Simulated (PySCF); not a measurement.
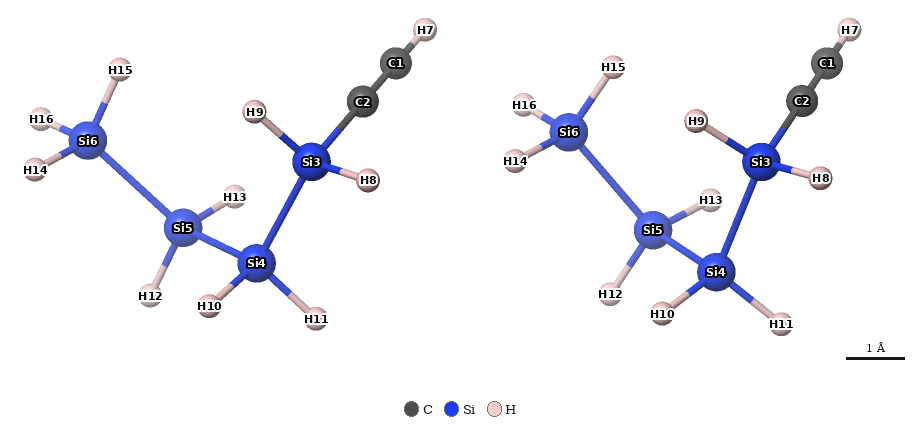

Two geometries of C2H10Si4, drawn at one scale. One is the start of a relaxation, the other its converged end. Style: ball-and-stick. Shown at a tilt.

The calculation used PBE0-D3(BJ)/def2-SVP geometry optimisation, gas phase in PySCF. 

**Which one is relaxed?**

The right one is the relaxed one. The start comes from GFN2-xTB. The largest move after the best rigid fit is that of H7, 0.70 Å. By element the largest moves are H 0.70 Å, C 0.54 Å, Si 0.41 Å. Near-neighbour distances that change, for instance: Si5–Si6 2.312 → 2.345 Å, Si6–H16 1.464 → 1.495 Å, Si3–Si4 2.319 → 2.348 Å, Si3–H8 1.470 → 1.493 Å. Among the angles between lasting bonds that change: Si3–Si4–Si5 114.2° → 106.1°, Si4–Si5–Si6 114.9° → 108.2°, H12–Si5–H13 103.2° → 108.6°. The energy falls by 5.00 kcal/mol in 8 geometry steps. Largest force component: 1.5 eV/Å at the start, 0.015 eV/Å at the end. The run took of the order of 2.6 core-minutes on a shared host.
